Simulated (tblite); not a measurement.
**Polarizability calculation, with input and output: CH2FNSn**

CH2FNSn, computed with GFN1-xTB, R-SCC (tblite 0.8.0).

The geometry comes from this level: GFN2-xTB.

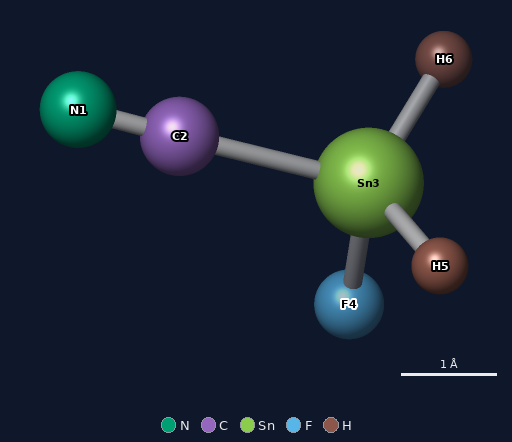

The input geometry (ball-and-stick view, seen at a tilt; atoms are numbered from 1 in the order of the input). Sticks mark near contacts.

**Summary**

```json
{"quantity": "outcome", "value": "converged"}
{"quantity": "total energy", "value": "−13.957887 hartree"}
{"quantity": "basis functions", "value": "25"}
{"quantity": "largest force", "value": "1.092 eV/Å"}
{"quantity": "HOMO", "value": "−12.98 eV"}
{"quantity": "LUMO", "value": "−7.59 eV"}
{"quantity": "dipole moment", "value": "4.97 D"}
{"quantity": "hardware", "value": "1 thread of Intel Xeon @ 2.70GHz, 189 GiB of memory available, shared host"}
{"quantity": "peak memory", "value": "0.067 GiB"}
```

**The input (job.py)**
```python
"""GFN1-xTB finite-field polarizability"""
import json
import numpy as np
from tblite.interface import Calculator
from tblite.library import ffi
from tblite.interface import symbols_to_numbers

symbols = list(map(str, np.loadtxt("start.xyz", skiprows=2, usecols=0, dtype=str, ndmin=1)))
numbers = np.array(symbols_to_numbers(symbols))
positions = np.loadtxt("start.xyz", skiprows=2, usecols=(1, 2, 3), ndmin=2) / 0.5291772

def dipole(field):
    xtb = Calculator("GFN1-xTB", numbers, positions, charge=0, uhf=0)
    xtb.set("verbosity", 0)
    xtb.set("accuracy", 0.01)
    xtb.add("electric-field", ffi.new("double[3]", list(field)))
    return xtb.singlepoint()

F = 0.001  # field step, atomic units
sp = dipole([0.0, 0.0, 0.0])
alpha = np.array([(dipole(F * v).get('dipole') - dipole(-F * v).get('dipole')) / (2 * F) for v in np.eye(3)])
print(f"E = {sp.get('energy'):.8f} Eh")
print("polarizability tensor (bohr^3)")
for row in alpha:
    print("".join(f"{v:12.4f}" for v in row))
w = np.linalg.eigvalsh((alpha + alpha.T) / 2)
print("principal values", np.round(w, 3), " isotropic %.3f" % w.mean())
out = {k: np.asarray(sp.get(k)).tolist() for k in ("energy", "gradient", "charges", "dipole", "orbital-energies", "orbital-occupations")}
out.update(symbols=symbols, positions=(positions * 0.529177210903).tolist(), alpha=alpha.tolist())
json.dump(out, open("results.json", "w"))
```

**File start.xyz**
```
6

N      2.021680    -1.297010     1.103880
C      1.165950    -0.705590     0.632910
Sn    -0.392780     0.430510    -0.227950
F     -1.679670    -0.908680    -0.765400
H      0.089990     1.140680    -1.674280
H     -1.205160     1.340090     0.930850
```

Launched with:
```bash
python job.py
```

**Log**
```
E = -13.95788678 Eh
polarizability tensor (bohr^3)
     56.2200    -11.7189      3.4506
    -11.7189     49.1963     -5.6708
      3.4506     -5.6707     53.2103
principal values [39.947 51.066 67.614]  isotropic 52.876
```

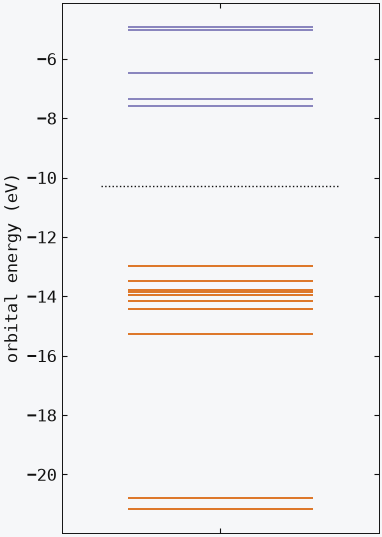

Orbital energies near the frontier; the dotted line parts filled from empty levels, and levels within 0.02 eV of each other stand side by side. Highest filled −12.98 eV, lowest empty −7.59 eV, 5.39 eV apart.

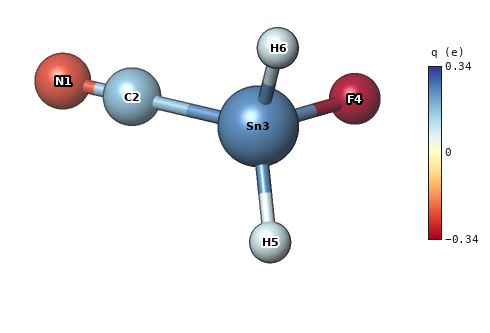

Mulliken charges, as the colour of each atom (ball-and-stick view, seen at a tilt; atoms are numbered from 1 in the order of the input). By element: N −0.25, C +0.17, Sn +0.24, F −0.33 and H +0.08 e.

The tblite run behind this (6 atoms in its input) needed 0.19 s on one thread of Intel Xeon at 2.7 GHz. The machine was shared with other jobs, which can slow a run.
